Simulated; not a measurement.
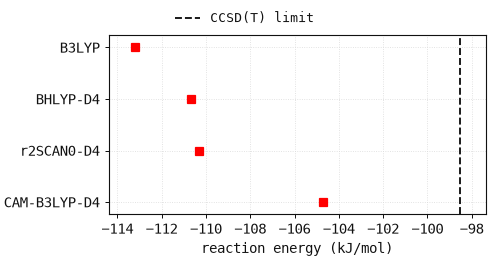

Electronic reaction energy of C₃H₉GaS₂ (C[CH](C)[Ga]([SH])[SH]) + H₂S (S) → GaH₃S₃ ([SH][Ga]([SH])[SH]) + C₃H₈ (CCC) (SMILES in brackets) at several levels (functionals in def2-TZVPP unless a basis is named), isolated molecules at PBE0-D4 triple-zeta geometries, minima by their frequencies, no zero-point or thermal terms. The line is frozen-core CCSD(T) at the basis limit (MP2 extrapolated from triple and quadruple zeta, plus CCSD(T) less MP2 in a smaller set). No dispersion term is added to B3LYP.

### What range do the values span, the line included?

From −113.2 kJ/mol (B3LYP) to −98.5 kJ/mol (CCSD(T) limit).

### What do zero-point energy and temperature add?

Zero-point change 11.5 kJ/mol; at 298.15 K and 1 bar the CCSD(T) limit plus thermal terms gives an enthalpy of reaction of −89.7 and a free energy of −90.9 kJ/mol (harmonic PBE0-D4 modes, ideal gas).

Known limits of this run: no scalar relativity up to krypton; outer-core shells are correlated without core-valence functions, which makes the correlated values less sure; one conformer of each flexible molecule.
